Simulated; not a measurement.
**Molecular dynamics of TiH2O2F2 (part 1 of 5)**

The run: molecular dynamics of TiH2O2F2. Method and program: RKS B3LYP-D4/def2-SVP.

One setting was made poor on purpose. It belongs to a series of runs on one base structure; here: dynamics from the start. Figures and captions count atoms from 1; the log counts them from 0 in places.

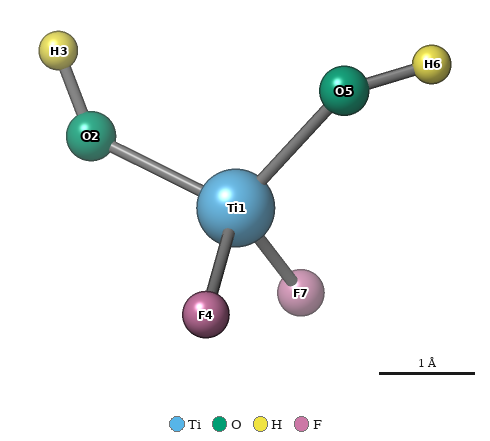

**Figure 1.** The structure as given in the input (ball-and-stick view, seen at a tilt; atoms are numbered from 1 in the order of the input). Sticks mark near contacts. Bond lengths as drawn: F–Ti 1.75 to 1.76 Å, H–O 0.96 to 0.97 Å and O–Ti 1.77 Å.

## Input file
```yaml
crystal:
  periodic: [false, false, false]
  atoms:
    - { symbol: Ti, position_ang: [-0.106332, -0.115102, 0.010473] }
    - { symbol: O, position_ang: [-0.179727, -0.358595, 1.766723] }
    - { symbol: H, position_ang: [-0.570716, 0.130484, 2.501013] }
    - { symbol: F, position_ang: [1.561363, 0.142701, -0.474289] }
    - { symbol: O, position_ang: [-1.076656, 1.286724, -0.450517] }
    - { symbol: H, position_ang: [-1.730119, 1.587056, -1.092766] }
    - { symbol: F, position_ang: [-0.709913, -1.545268, -0.803435] }
basis:
  gaussian: { orbitals: def2-SVP }
hamiltonian:
  xc: b3lyp
  dispersion: d4
md:
  timestep: 0.25
  n_steps: 150
  ensemble: nvt_langevin
  temperature: 300.0
  initial_velocities: maxwell_boltzmann
  seed: 226483
  friction: 1.0
```

Hardware: 2 threads of Arm Neoverse V2, 24 GiB of memory available, shared host.

Run as:
```bash
dft run input.yaml --threads 2 --pin off --max-ram 3072MiB --backend cpu --events-out ev --progress --plain --runs-dir out
```

## The program's output
```
Engine: dft, aarch64-unknown-linux-gnu
Functional definition: B3LYP
  parameter a0 = 0.2
  parameter ax = 0.72
  parameter ac = 0.81
  exchange = (1 - a0 - ax)*slater_x + ax*b88_x + a0*exact_x
  correlation = (1 - ac)*vwn_rpa_c + ac*lyp_c
1064 factors; integrals over basis functions are off by at most 2.3e-4 eV
mean field evaluation 1: about -32656.9409 eV, gradient 9.4e1 eV
mean field evaluation 2: about -32301.7272 eV, gradient 4.4e2 eV
mean field evaluation 4: about -32671.1868 eV, gradient 2.6e1 eV
mean field evaluation 8: about -32672.5245 eV, gradient 3.8e-1 eV
mean field evaluation 16: about -32672.5563 eV, gradient 1.8e-4 eV
mean field -32672.55634506 eV, -1200.6942994267 hartree, gradient 3.7e-5 eV, S^2 0.000000; 0 other end points of the search recorded, 0 dependent functions left out
the calculation of the forces begins
reference -32672.55669307 eV, -1200.6943122160 hartree; 29, 29 occupied and 68, 68 virtual orbitals, 1064 factors
md step     0: t =     0.00 fs  T =   257.1 K  F+E_penalty+E_count = -32672.76010277 eV  E_kin = 0.232668 eV  (30 SCF iters)
these checks for a lower state are left out or cut short: starts, cluster_reference, orbital_swaps, neighbouring_geometries, increment
1064 factors; integrals over basis functions are off by at most 2.3e-4 eV
mean field -32672.55551430 eV, -1200.6942688971 hartree, gradient 2.2e-5 eV, S^2 0.000000; 0 other end points of the search recorded, 0 dependent functions left out
the calculation of the forces begins
reference -32672.55586232 eV, -1200.6942816867 hartree; 29, 29 occupied and 68, 68 virtual orbitals, 1064 factors
md step     1: t =     0.25 fs  T =   434.6 K  F+E_penalty+E_count = -32672.75946307 eV  E_kin = 0.393256 eV  (27 SCF iters)
[... from here on the SCF iterations and repeated set-up lines of each step are left out, up to the last step ...]
md step     2: t =     0.50 fs  T =   245.2 K  F+E_penalty+E_count = -32672.75751809 eV  E_kin = 0.221828 eV  (28 SCF iters)
md step     3: t =     0.75 fs  T =   379.5 K  F+E_penalty+E_count = -32672.75356266 eV  E_kin = 0.343361 eV  (35 SCF iters)
md step     4: t =     1.00 fs  T =   416.0 K  F+E_penalty+E_count = -32672.74401417 eV  E_kin = 0.376421 eV  (35 SCF iters)
md step     5: t =     1.25 fs  T =   276.1 K  F+E_penalty+E_count = -32672.73105202 eV  E_kin = 0.249812 eV  (35 SCF iters)
md step     6: t =     1.50 fs  T =   253.2 K  F+E_penalty+E_count = -32672.72248932 eV  E_kin = 0.229115 eV  (27 SCF iters)
md step     7: t =     1.75 fs  T =   262.8 K  F+E_penalty+E_count = -32672.71488260 eV  E_kin = 0.237750 eV  (27 SCF iters)
md step     8: t =     2.00 fs  T =   252.3 K  F+E_penalty+E_count = -32672.70753574 eV  E_kin = 0.228324 eV  (27 SCF iters)
md step     9: t =     2.25 fs  T =   190.0 K  F+E_penalty+E_count = -32672.70740338 eV  E_kin = 0.171877 eV  (27 SCF iters)
md step    10: t =     2.50 fs  T =   232.8 K  F+E_penalty+E_count = -32672.71025343 eV  E_kin = 0.210615 eV  (27 SCF iters)
md step    11: t =     2.75 fs  T =   373.5 K  F+E_penalty+E_count = -32672.71235441 eV  E_kin = 0.337923 eV  (27 SCF iters)
md step    12: t =     3.00 fs  T =   240.8 K  F+E_penalty+E_count = -32672.71472113 eV  E_kin = 0.217882 eV  (27 SCF iters)
md step    13: t =     3.25 fs  T =   384.1 K  F+E_penalty+E_count = -32672.71621497 eV  E_kin = 0.347586 eV  (35 SCF iters)
md step    14: t =     3.50 fs  T =   252.6 K  F+E_penalty+E_count = -32672.71734234 eV  E_kin = 0.228585 eV  (27 SCF iters)
md step    15: t =     3.75 fs  T =   282.4 K  F+E_penalty+E_count = -32672.72368395 eV  E_kin = 0.255563 eV  (26 SCF iters)
md step    16: t =     4.00 fs  T =   343.5 K  F+E_penalty+E_count = -32672.72990840 eV  E_kin = 0.310838 eV  (35 SCF iters)
md step    17: t =     4.25 fs  T =   291.2 K  F+E_penalty+E_count = -32672.73308149 eV  E_kin = 0.263473 eV  (27 SCF iters)
md step    18: t =     4.50 fs  T =   281.6 K  F+E_penalty+E_count = -32672.73321323 eV  E_kin = 0.254811 eV  (35 SCF iters)
md step    19: t =     4.75 fs  T =   243.1 K  F+E_penalty+E_count = -32672.72918710 eV  E_kin = 0.219921 eV  (35 SCF iters)
md step    20: t =     5.00 fs  T =   281.0 K  F+E_penalty+E_count = -32672.72592975 eV  E_kin = 0.254232 eV  (31 SCF iters)
md step    21: t =     5.25 fs  T =   200.0 K  F+E_penalty+E_count = -32672.72476217 eV  E_kin = 0.181005 eV  (27 SCF iters)
md step    22: t =     5.50 fs  T =   314.8 K  F+E_penalty+E_count = -32672.72328686 eV  E_kin = 0.284873 eV  (27 SCF iters)
md step    23: t =     5.75 fs  T =   392.4 K  F+E_penalty+E_count = -32672.72326985 eV  E_kin = 0.355063 eV  (27 SCF iters)
md step    24: t =     6.00 fs  T =   302.6 K  F+E_penalty+E_count = -32672.72123801 eV  E_kin = 0.273796 eV  (27 SCF iters)
md step    25: t =     6.25 fs  T =   313.3 K  F+E_penalty+E_count = -32672.71765254 eV  E_kin = 0.283518 eV  (27 SCF iters)
md step    26: t =     6.50 fs  T =   285.3 K  F+E_penalty+E_count = -32672.71617904 eV  E_kin = 0.258178 eV  (27 SCF iters)
md step    27: t =     6.75 fs  T =   381.8 K  F+E_penalty+E_count = -32672.71253394 eV  E_kin = 0.345485 eV  (27 SCF iters)
md step    28: t =     7.00 fs  T =   450.0 K  F+E_penalty+E_count = -32672.70922527 eV  E_kin = 0.407163 eV  (27 SCF iters)
md step    29: t =     7.25 fs  T =   321.0 K  F+E_penalty+E_count = -32672.71241310 eV  E_kin = 0.290472 eV  (27 SCF iters)
md step    30: t =     7.50 fs  T =   511.0 K  F+E_penalty+E_count = -32672.72479491 eV  E_kin = 0.462381 eV  (35 SCF iters)
md step    31: t =     7.75 fs  T =   414.5 K  F+E_penalty+E_count = -32672.73521712 eV  E_kin = 0.375019 eV  (33 SCF iters)
md step    32: t =     8.00 fs  T =   287.8 K  F+E_penalty+E_count = -32672.73910248 eV  E_kin = 0.260387 eV  (35 SCF iters)
md step    33: t =     8.25 fs  T =   286.3 K  F+E_penalty+E_count = -32672.74092300 eV  E_kin = 0.259032 eV  (34 SCF iters)
md step    34: t =     8.50 fs  T =   433.8 K  F+E_penalty+E_count = -32672.74263514 eV  E_kin = 0.392506 eV  (35 SCF iters)
md step    35: t =     8.75 fs  T =   375.7 K  F+E_penalty+E_count = -32672.74254057 eV  E_kin = 0.339977 eV  (35 SCF iters)
md step    36: t =     9.00 fs  T =   367.7 K  F+E_penalty+E_count = -32672.73800672 eV  E_kin = 0.332670 eV  (35 SCF iters)
md step    37: t =     9.25 fs  T =   464.3 K  F+E_penalty+E_count = -32672.72969013 eV  E_kin = 0.420117 eV  (35 SCF iters)
md step    38: t =     9.50 fs  T =   301.7 K  F+E_penalty+E_count = -32672.72155134 eV  E_kin = 0.272983 eV  (35 SCF iters)
md step    39: t =     9.75 fs  T =   309.0 K  F+E_penalty+E_count = -32672.71312590 eV  E_kin = 0.279624 eV  (35 SCF iters)
md step    40: t =    10.00 fs  T =   331.2 K  F+E_penalty+E_count = -32672.70515618 eV  E_kin = 0.299696 eV  (31 SCF iters)
md step    41: t =    10.25 fs  T =   324.2 K  F+E_penalty+E_count = -32672.70175222 eV  E_kin = 0.293350 eV  (27 SCF iters)
md step    42: t =    10.50 fs  T =   315.9 K  F+E_penalty+E_count = -32672.70626302 eV  E_kin = 0.285802 eV  (27 SCF iters)
md step    43: t =    10.75 fs  T =   269.3 K  F+E_penalty+E_count = -32672.71220748 eV  E_kin = 0.243646 eV  (35 SCF iters)
md step    44: t =    11.00 fs  T =   218.2 K  F+E_penalty+E_count = -32672.71265743 eV  E_kin = 0.197458 eV  (36 SCF iters)
md step    45: t =    11.25 fs  T =   298.0 K  F+E_penalty+E_count = -32672.71015923 eV  E_kin = 0.269654 eV  (36 SCF iters)
md step    46: t =    11.50 fs  T =   294.8 K  F+E_penalty+E_count = -32672.70407519 eV  E_kin = 0.266763 eV  (28 SCF iters)
md step    47: t =    11.75 fs  T =   241.8 K  F+E_penalty+E_count = -32672.69608716 eV  E_kin = 0.218768 eV  (27 SCF iters)
md step    48: t =    12.00 fs  T =   211.7 K  F+E_penalty+E_count = -32672.68860138 eV  E_kin = 0.191549 eV  (27 SCF iters)
md step    49: t =    12.25 fs  T =   195.7 K  F+E_penalty+E_count = -32672.68289305 eV  E_kin = 0.177102 eV  (27 SCF iters)
md step    50: t =    12.50 fs  T =   233.8 K  F+E_penalty+E_count = -32672.68157728 eV  E_kin = 0.211534 eV  (28 SCF iters)
md step    51: t =    12.75 fs  T =   270.0 K  F+E_penalty+E_count = -32672.68487949 eV  E_kin = 0.244286 eV  (27 SCF iters)
md step    52: t =    13.00 fs  T =   347.2 K  F+E_penalty+E_count = -32672.69194396 eV  E_kin = 0.314172 eV  (35 SCF iters)
md step    53: t =    13.25 fs  T =   368.7 K  F+E_penalty+E_count = -32672.69846657 eV  E_kin = 0.333588 eV  (35 SCF iters)
md step    54: t =    13.50 fs  T =   196.6 K  F+E_penalty+E_count = -32672.70240766 eV  E_kin = 0.177860 eV  (35 SCF iters)
md step    55: t =    13.75 fs  T =   247.0 K  F+E_penalty+E_count = -32672.70468052 eV  E_kin = 0.223495 eV  (27 SCF iters)
md step    56: t =    14.00 fs  T =   263.3 K  F+E_penalty+E_count = -32672.70472892 eV  E_kin = 0.238253 eV  (27 SCF iters)
md step    57: t =    14.25 fs  T =   339.4 K  F+E_penalty+E_count = -32672.70129274 eV  E_kin = 0.307060 eV  (35 SCF iters)
md step    58: t =    14.50 fs  T =   443.3 K  F+E_penalty+E_count = -32672.69380108 eV  E_kin = 0.401137 eV  (35 SCF iters)
md step    59: t =    14.75 fs  T =   401.7 K  F+E_penalty+E_count = -32672.68573827 eV  E_kin = 0.363467 eV  (35 SCF iters)
md step    60: t =    15.00 fs  T =   307.3 K  F+E_penalty+E_count = -32672.68290173 eV  E_kin = 0.278031 eV  (30 SCF iters)
md step    61: t =    15.25 fs  T =   204.0 K  F+E_penalty+E_count = -32672.68413223 eV  E_kin = 0.184557 eV  (27 SCF iters)
md step    62: t =    15.50 fs  T =   374.9 K  F+E_penalty+E_count = -32672.68268005 eV  E_kin = 0.339192 eV  (35 SCF iters)
md step    63: t =    15.75 fs  T =   341.7 K  F+E_penalty+E_count = -32672.67869033 eV  E_kin = 0.309194 eV  (27 SCF iters)
md step    64: t =    16.00 fs  T =   299.2 K  F+E_penalty+E_count = -32672.67587543 eV  E_kin = 0.270694 eV  (27 SCF iters)
md step    65: t =    16.25 fs  T =   282.5 K  F+E_penalty+E_count = -32672.67536934 eV  E_kin = 0.255597 eV  (28 SCF iters)
md step    66: t =    16.50 fs  T =   318.6 K  F+E_penalty+E_count = -32672.67416879 eV  E_kin = 0.288238 eV  (35 SCF iters)
md step    67: t =    16.75 fs  T =   322.6 K  F+E_penalty+E_count = -32672.66850088 eV  E_kin = 0.291869 eV  (35 SCF iters)
md step    68: t =    17.00 fs  T =   266.6 K  F+E_penalty+E_count = -32672.66064750 eV  E_kin = 0.241258 eV  (35 SCF iters)
md step    69: t =    17.25 fs  T =   244.6 K  F+E_penalty+E_count = -32672.64997994 eV  E_kin = 0.221288 eV  (35 SCF iters)
md step    70: t =    17.50 fs  T =   125.2 K  F+E_penalty+E_count = -32672.64067591 eV  E_kin = 0.113267 eV  (27 SCF iters)
md step    71: t =    17.75 fs  T =   209.0 K  F+E_penalty+E_count = -32672.63822123 eV  E_kin = 0.189077 eV  (27 SCF iters)
md step    72: t =    18.00 fs  T =   228.3 K  F+E_penalty+E_count = -32672.63938597 eV  E_kin = 0.206543 eV  (27 SCF iters)
md step    73: t =    18.25 fs  T =   348.7 K  F+E_penalty+E_count = -32672.64430231 eV  E_kin = 0.315472 eV  (27 SCF iters)
md step    74: t =    18.50 fs  T =   289.7 K  F+E_penalty+E_count = -32672.64881046 eV  E_kin = 0.262156 eV  (28 SCF iters)
md step    75: t =    18.75 fs  T =   209.6 K  F+E_penalty+E_count = -32672.65054812 eV  E_kin = 0.189624 eV  (27 SCF iters)
md step    76: t =    19.00 fs  T =   349.1 K  F+E_penalty+E_count = -32672.65202178 eV  E_kin = 0.315916 eV  (27 SCF iters)
md step    77: t =    19.25 fs  T =   514.9 K  F+E_penalty+E_count = -32672.65818231 eV  E_kin = 0.465858 eV  (34 SCF iters)
md step    78: t =    19.50 fs  T =   523.5 K  F+E_penalty+E_count = -32672.66359309 eV  E_kin = 0.473696 eV  (34 SCF iters)
md step    79: t =    19.75 fs  T =   342.3 K  F+E_penalty+E_count = -32672.66501968 eV  E_kin = 0.309717 eV  (34 SCF iters)
md step    80: t =    20.00 fs  T =   291.2 K  F+E_penalty+E_count = -32672.66959353 eV  E_kin = 0.263481 eV  (31 SCF iters)
md step    81: t =    20.25 fs  T =   194.0 K  F+E_penalty+E_count = -32672.67664100 eV  E_kin = 0.175499 eV  (27 SCF iters)
md step    82: t =    20.50 fs  T =   185.0 K  F+E_penalty+E_count = -32672.68353382 eV  E_kin = 0.167357 eV  (28 SCF iters)
md step    83: t =    20.75 fs  T =   223.1 K  F+E_penalty+E_count = -32672.68947498 eV  E_kin = 0.201826 eV  (27 SCF iters)
md step    84: t =    21.00 fs  T =   319.3 K  F+E_penalty+E_count = -32672.68771752 eV  E_kin = 0.288878 eV  (27 SCF iters)
md step    85: t =    21.25 fs  T =   292.6 K  F+E_penalty+E_count = -32672.68552597 eV  E_kin = 0.264746 eV  (27 SCF iters)
md step    86: t =    21.50 fs  T =   274.4 K  F+E_penalty+E_count = -32672.68718911 eV  E_kin = 0.248306 eV  (27 SCF iters)
md step    87: t =    21.75 fs  T =   454.8 K  F+E_penalty+E_count = -32672.68735908 eV  E_kin = 0.411493 eV  (27 SCF iters)
md step    88: t =    22.00 fs  T =   337.7 K  F+E_penalty+E_count = -32672.68593320 eV  E_kin = 0.305537 eV  (27 SCF iters)
md step    89: t =    22.25 fs  T =   538.2 K  F+E_penalty+E_count = -32672.68121096 eV  E_kin = 0.486948 eV  (27 SCF iters)
md step    90: t =    22.50 fs  T =   355.3 K  F+E_penalty+E_count = -32672.67558932 eV  E_kin = 0.321473 eV  (27 SCF iters)
md step    91: t =    22.75 fs  T =   252.1 K  F+E_penalty+E_count = -32672.67645234 eV  E_kin = 0.228092 eV  (27 SCF iters)
md step    92: t =    23.00 fs  T =   353.7 K  F+E_penalty+E_count = -32672.68196160 eV  E_kin = 0.320048 eV  (27 SCF iters)
md step    93: t =    23.25 fs  T =   394.7 K  F+E_penalty+E_count = -32672.69018203 eV  E_kin = 0.357126 eV  (35 SCF iters)
md step    94: t =    23.50 fs  T =   262.7 K  F+E_penalty+E_count = -32672.69975999 eV  E_kin = 0.237687 eV  (35 SCF iters)
md step    95: t =    23.75 fs  T =   391.9 K  F+E_penalty+E_count = -32672.70539044 eV  E_kin = 0.354574 eV  (34 SCF iters)
md step    96: t =    24.00 fs  T =   250.1 K  F+E_penalty+E_count = -32672.70896997 eV  E_kin = 0.226278 eV  (35 SCF iters)
md step    97: t =    24.25 fs  T =   262.7 K  F+E_penalty+E_count = -32672.71050627 eV  E_kin = 0.237651 eV  (35 SCF iters)
md step    98: t =    24.50 fs  T =   214.2 K  F+E_penalty+E_count = -32672.70933720 eV  E_kin = 0.193811 eV  (35 SCF iters)
md step    99: t =    24.75 fs  T =   166.1 K  F+E_penalty+E_count = -32672.70747279 eV  E_kin = 0.150329 eV  (28 SCF iters)
md step   100: t =    25.00 fs  T =   266.0 K  F+E_penalty+E_count = -32672.70658064 eV  E_kin = 0.240669 eV  (27 SCF iters)
md step   101: t =    25.25 fs  T =   186.0 K  F+E_penalty+E_count = -32672.70617232 eV  E_kin = 0.168316 eV  (27 SCF iters)
md step   102: t =    25.50 fs  T =   250.3 K  F+E_penalty+E_count = -32672.70531424 eV  E_kin = 0.226470 eV  (31 SCF iters)
md step   103: t =    25.75 fs  T =   351.4 K  F+E_penalty+E_count = -32672.70319208 eV  E_kin = 0.317965 eV  (35 SCF iters)
md step   104: t =    26.00 fs  T =   340.4 K  F+E_penalty+E_count = -32672.69638511 eV  E_kin = 0.307982 eV  (35 SCF iters)
md step   105: t =    26.25 fs  T =   190.1 K  F+E_penalty+E_count = -32672.68524574 eV  E_kin = 0.171973 eV  (35 SCF iters)
md step   106: t =    26.50 fs  T =   279.0 K  F+E_penalty+E_count = -32672.67391083 eV  E_kin = 0.252432 eV  (35 SCF iters)
md step   107: t =    26.75 fs  T =   316.2 K  F+E_penalty+E_count = -32672.66842055 eV  E_kin = 0.286107 eV  (35 SCF iters)
md step   108: t =    27.00 fs  T =   484.0 K  F+E_penalty+E_count = -32672.67282661 eV  E_kin = 0.437948 eV  (35 SCF iters)
md step   109: t =    27.25 fs  T =   300.4 K  F+E_penalty+E_count = -32672.67608218 eV  E_kin = 0.271775 eV  (35 SCF iters)
md step   110: t =    27.50 fs  T =   231.0 K  F+E_penalty+E_count = -32672.67617051 eV  E_kin = 0.209044 eV  (27 SCF iters)
md step   111: t =    27.75 fs  T =   225.9 K  F+E_penalty+E_count = -32672.68125477 eV  E_kin = 0.204379 eV  (27 SCF iters)
md step   112: t =    28.00 fs  T =   275.7 K  F+E_penalty+E_count = -32672.68739568 eV  E_kin = 0.249438 eV  (35 SCF iters)
md step   113: t =    28.25 fs  T =   302.8 K  F+E_penalty+E_count = -32672.69000509 eV  E_kin = 0.273998 eV  (35 SCF iters)
md step   114: t =    28.50 fs  T =   283.6 K  F+E_penalty+E_count = -32672.69223733 eV  E_kin = 0.256604 eV  (35 SCF iters)
md step   115: t =    28.75 fs  T =   228.1 K  F+E_penalty+E_count = -32672.69351213 eV  E_kin = 0.206353 eV  (35 SCF iters)
md step   116: t =    29.00 fs  T =   209.9 K  F+E_penalty+E_count = -32672.69116072 eV  E_kin = 0.189916 eV  (35 SCF iters)
md step   117: t =    29.25 fs  T =   200.4 K  F+E_penalty+E_count = -32672.68683405 eV  E_kin = 0.181284 eV  (27 SCF iters)
md step   118: t =    29.50 fs  T =   252.7 K  F+E_penalty+E_count = -32672.68291158 eV  E_kin = 0.228627 eV  (27 SCF iters)
md step   119: t =    29.75 fs  T =   232.3 K  F+E_penalty+E_count = -32672.67872557 eV  E_kin = 0.210201 eV  (27 SCF iters)
md step   120: t =    30.00 fs  T =   195.7 K  F+E_penalty+E_count = -32672.67266022 eV  E_kin = 0.177052 eV  (27 SCF iters)
md step   121: t =    30.25 fs  T =   164.9 K  F+E_penalty+E_count = -32672.66580944 eV  E_kin = 0.149216 eV  (28 SCF iters)
md step   122: t =    30.50 fs  T =   262.3 K  F+E_penalty+E_count = -32672.65634410 eV  E_kin = 0.237309 eV  (31 SCF iters)
md step   123: t =    30.75 fs  T =   257.0 K  F+E_penalty+E_count = -32672.64260394 eV  E_kin = 0.232538 eV  (27 SCF iters)
md step   124: t =    31.00 fs  T =   192.3 K  F+E_penalty+E_count = -32672.62824352 eV  E_kin = 0.174034 eV  (27 SCF iters)
md step   125: t =    31.25 fs  T =   214.5 K  F+E_penalty+E_count = -32672.60962006 eV  E_kin = 0.194114 eV  (36 SCF iters)
md step   126: t =    31.50 fs  T =   205.2 K  F+E_penalty+E_count = -32672.59106110 eV  E_kin = 0.185658 eV  (27 SCF iters)
md step   127: t =    31.75 fs  T =   165.7 K  F+E_penalty+E_count = -32672.57762741 eV  E_kin = 0.149893 eV  (27 SCF iters)
md step   128: t =    32.00 fs  T =   140.5 K  F+E_penalty+E_count = -32672.56624139 eV  E_kin = 0.127094 eV  (27 SCF iters)
md step   129: t =    32.25 fs  T =   149.5 K  F+E_penalty+E_count = -32672.55399737 eV  E_kin = 0.135315 eV  (27 SCF iters)
md step   130: t =    32.50 fs  T =   209.5 K  F+E_penalty+E_count = -32672.54438352 eV  E_kin = 0.189574 eV  (27 SCF iters)
md step   131: t =    32.75 fs  T =   158.5 K  F+E_penalty+E_count = -32672.54113847 eV  E_kin = 0.143406 eV  (35 SCF iters)
md step   132: t =    33.00 fs  T =   148.0 K  F+E_penalty+E_count = -32672.54527973 eV  E_kin = 0.133921 eV  (27 SCF iters)
md step   133: t =    33.25 fs  T =   211.6 K  F+E_penalty+E_count = -32672.55162830 eV  E_kin = 0.191446 eV  (27 SCF iters)
md step   134: t =    33.50 fs  T =   199.9 K  F+E_penalty+E_count = -32672.55203215 eV  E_kin = 0.180842 eV  (35 SCF iters)
md step   135: t =    33.75 fs  T =   247.9 K  F+E_penalty+E_count = -32672.54770182 eV  E_kin = 0.224303 eV  (35 SCF iters)
md step   136: t =    34.00 fs  T =   274.3 K  F+E_penalty+E_count = -32672.54046435 eV  E_kin = 0.248169 eV  (35 SCF iters)
md step   137: t =    34.25 fs  T =   316.9 K  F+E_penalty+E_count = -32672.52957089 eV  E_kin = 0.286726 eV  (27 SCF iters)
md step   138: t =    34.50 fs  T =   275.9 K  F+E_penalty+E_count = -32672.52040275 eV  E_kin = 0.249618 eV  (28 SCF iters)
md step   139: t =    34.75 fs  T =   347.7 K  F+E_penalty+E_count = -32672.52384322 eV  E_kin = 0.314615 eV  (28 SCF iters)
md step   140: t =    35.00 fs  T =   238.4 K  F+E_penalty+E_count = -32672.53801801 eV  E_kin = 0.215733 eV  (28 SCF iters)
md step   141: t =    35.25 fs  T =   246.5 K  F+E_penalty+E_count = -32672.55361884 eV  E_kin = 0.223071 eV  (27 SCF iters)
md step   142: t =    35.50 fs  T =   310.0 K  F+E_penalty+E_count = -32672.57128498 eV  E_kin = 0.280490 eV  (35 SCF iters)
md step   143: t =    35.75 fs  T =   336.4 K  F+E_penalty+E_count = -32672.59131647 eV  E_kin = 0.304389 eV  (30 SCF iters)
md step   144: t =    36.00 fs  T =   209.9 K  F+E_penalty+E_count = -32672.60852988 eV  E_kin = 0.189960 eV  (35 SCF iters)
md step   145: t =    36.25 fs  T =   247.7 K  F+E_penalty+E_count = -32672.62451266 eV  E_kin = 0.224130 eV  (27 SCF iters)
md step   146: t =    36.50 fs  T =   132.9 K  F+E_penalty+E_count = -32672.63430542 eV  E_kin = 0.120213 eV  (27 SCF iters)
md step   147: t =    36.75 fs  T =   217.5 K  F+E_penalty+E_count = -32672.64305115 eV  E_kin = 0.196774 eV  (27 SCF iters)
md step   148: t =    37.00 fs  T =   230.7 K  F+E_penalty+E_count = -32672.65609178 eV  E_kin = 0.208776 eV  (35 SCF iters)
```

The B3LYP-D4/def2-SVP dynamics run behind this (7 atoms in its input) took 6.7 min of wall time on 2 threads of Arm Neoverse V2. The machine was shared with other jobs. The program was a development build.
